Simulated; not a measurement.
**What a change does: single-point calculation on C₂H₈AlAs**

System: C₂H₈AlAs (AlMe2(AsH2)), charge +1, multiplicity 2.
Method of the first run: UKS PBE0-D4/def2-TZVP.

The geometry comes from this level: PBE-D4/def2-SVP. Text and figures count atoms from 1; the logs count them from 0 in places.

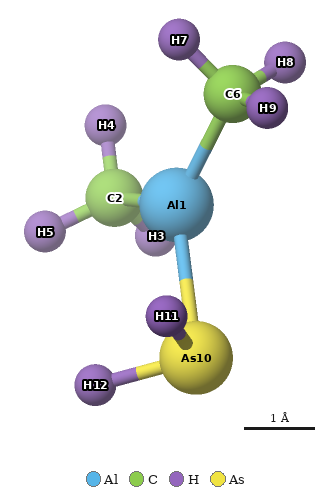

Fig. 1: The input geometry (ball-and-stick view, seen at a tilt; atoms are numbered from 1 in the order of the input). Sticks mark near contacts. Bond lengths as drawn: Al–As 2.46 Å, Al–C 1.97 Å, As–H 1.54 Å and C–H 1.11 Å.

### The input, the first run
```yaml
crystal:
  periodic: [false, false, false]
  atoms:
    - {symbol: Al, position_ang: [-0.072454, -0.080594, 0.130294]}
    - {symbol: C, position_ang: [1.891542, 0.049680, 0.236450]}
    - {symbol: H, position_ang: [2.236853, -0.163498, 1.272566]}
    - {symbol: H, position_ang: [2.271312, 1.055329, -0.039529]}
    - {symbol: H, position_ang: [2.392276, -0.697936, -0.415144]}
    - {symbol: C, position_ang: [-1.189232, 1.516512, -0.157840]}
    - {symbol: H, position_ang: [-0.932173, 2.003532, -1.124242]}
    - {symbol: H, position_ang: [-0.991165, 2.274616, 0.632038]}
    - {symbol: H, position_ang: [-2.278112, 1.309476, -0.164319]}
    - {symbol: As, position_ang: [-1.147956, -2.251714, 0.565544]}
    - {symbol: H, position_ang: [-2.084470, -2.035861, -0.639789]}
    - {symbol: H, position_ang: [-0.096421, -2.979531, -0.296018]}
basis:
  gaussian: {orbitals: def2-TZVP, initial_orbitals: start.molden}
total_charge: 1
magnetization: {spin_polarized: true, initial_magnetization: 1}
hamiltonian: {xc: pbe0, dispersion: d4}
scf: {omitted_lower_state_checks: [starts]}
output: {orbitals: {seedname: orbitals}}
```

Launched with:
```bash
dft run in.yaml --threads 4 --pin off --events-out ev --progress --plain --max-ram 3916MiB
```

Hardware: 4 threads of Arm Neoverse V2, 95 GiB of memory available, shared host.

### Output (the first run)
```
Functional definition: PBE0
  parameter a = 0.25
  parameter kappa = 0.804
  parameter beta = 0.06672455060314922
  exchange = (1 - a)*pbe_x(kappa = kappa, mu = beta*pi^2/3) + a*exact_x
  correlation = pbe_c(beta = beta)
these checks for a lower state are left out or cut short: starts
1414 factors; their error is unknown
mean field evaluation 1: about -69620.5353 eV, gradient 9.5e1 eV
mean field evaluation 2: about -69622.3230 eV, gradient 2.5e0 eV
mean field evaluation 4: about -69622.6057 eV, gradient 3.4e-1 eV
mean field evaluation 8: about -69622.6059 eV, gradient 1.1e-5 eV
mean field -69622.60593623 eV, -2558.5835762592 hartree, gradient 1.9e-5 eV, S^2 0.757366; 0 other end points of the search recorded, 0 dependent functions left out
reference -69622.60596926 eV, -2558.5835774731 hartree; 33, 32 occupied and 162, 163 virtual orbitals, 1414 factors
Total energy: -69622.77755003 eV, -2558.5898829500 hartree
Checks for a lower state left out: starts
```

For the second run the input was changed thus:
```diff
-    - {symbol: Al, position_ang: [-0.072454, -0.080594, 0.130294]}
-    - {symbol: C, position_ang: [1.891542, 0.049680, 0.236450]}
-    - {symbol: H, position_ang: [2.236853, -0.163498, 1.272566]}
-    - {symbol: H, position_ang: [2.271312, 1.055329, -0.039529]}
-    - {symbol: H, position_ang: [2.392276, -0.697936, -0.415144]}
-    - {symbol: C, position_ang: [-1.189232, 1.516512, -0.157840]}
-    - {symbol: H, position_ang: [-0.932173, 2.003532, -1.124242]}
-    - {symbol: H, position_ang: [-0.991165, 2.274616, 0.632038]}
-    - {symbol: H, position_ang: [-2.278112, 1.309476, -0.164319]}
-    - {symbol: As, position_ang: [-1.147956, -2.251714, 0.565544]}
-    - {symbol: H, position_ang: [-2.084470, -2.035861, -0.639789]}
-    - {symbol: H, position_ang: [-0.096421, -2.979531, -0.296018]}
+    - {symbol: Al, position_ang: [0.145006, 0.333404, 0.088666]}
+    - {symbol: C, position_ang: [2.038294, 0.045865, 0.356775]}
+    - {symbol: H, position_ang: [2.235802, -0.417440, 1.347124]}
+    - {symbol: H, position_ang: [2.572264, 1.018744, 0.318709]}
+    - {symbol: H, position_ang: [2.476966, -0.617727, -0.417699]}
+    - {symbol: C, position_ang: [-1.275586, 1.621103, -0.166089]}
+    - {symbol: H, position_ang: [-1.548789, 1.697816, -1.240752]}
+    - {symbol: H, position_ang: [-0.926385, 2.623017, 0.163153]}
+    - {symbol: H, position_ang: [-2.195678, 1.367048, 0.399079]}
+    - {symbol: As, position_ang: [-0.970445, -2.042632, 0.056732]}
+    - {symbol: H, position_ang: [-2.328695, -2.316669, -0.576267]}
+    - {symbol: H, position_ang: [-0.222757, -3.312516, -0.329419]}
```

Predict how the results change.

With the same method and basis, the second run lies 15.1 kcal/mol lower. The HOMO goes from −12.46 to −12.67 eV. The LUMO goes from −10.54 to −9.04 eV.

### Output (the second run)
```
Functional definition: PBE0
  parameter a = 0.25
  parameter kappa = 0.804
  parameter beta = 0.06672455060314922
  exchange = (1 - a)*pbe_x(kappa = kappa, mu = beta*pi^2/3) + a*exact_x
  correlation = pbe_c(beta = beta)
these checks for a lower state are left out or cut short: starts
1414 factors; their error is unknown
mean field evaluation 1: about -69621.1629 eV, gradient 9.5e1 eV
mean field evaluation 2: about -69622.9750 eV, gradient 2.6e0 eV
mean field evaluation 4: about -69623.2654 eV, gradient 3.3e-1 eV
mean field evaluation 8: about -69623.2656 eV, gradient 2.4e-5 eV
mean field -69623.26564176 eV, -2558.6078199901 hartree, gradient 2.4e-5 eV, S^2 0.755136; 0 other end points of the search recorded, 0 dependent functions left out
reference -69623.26567619 eV, -2558.6078212555 hartree; 33, 32 occupied and 162, 163 virtual orbitals, 1414 factors
Total energy: -69623.43412959 eV, -2558.6140118036 hartree
Checks for a lower state left out: starts
```

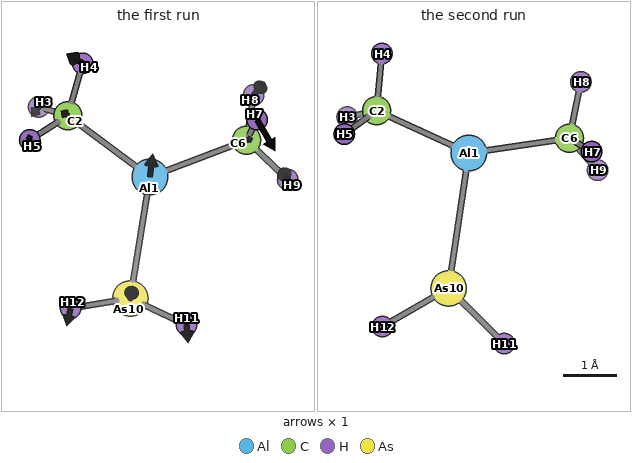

Fig. 2: The two input geometries at one scale (ball-and-stick view, seen on its broad side). The black arrows on the first give the shifts of the atoms after the best rigid fit, at true length. H7 moves most after the best rigid fit: 0.70 Å. By element the largest moves are H 0.70 Å, As 0.57 Å, Al 0.47 Å, C 0.19 Å. Among the contacts that change: Al1–As10 2.462 → 2.625 Å, Al1–C2 1.971 → 1.934 Å, As10–H11 1.542 → 1.523 Å.

### The two runs side by side

| quantity | the first run | the second run |
| --- | --- | --- |
| outcome | converged | converged |
| total energy (hartree) | −2558.589883 | −2558.614012 |
| HOMO (eV) | −12.46 | −12.67 |
| LUMO (eV) | −10.54 | −9.04 |
| ⟨S²⟩ | 0.757 | 0.755 |
| basis functions | 195 | 195 |
| wall time (shared host) | 6 s | 5 s |
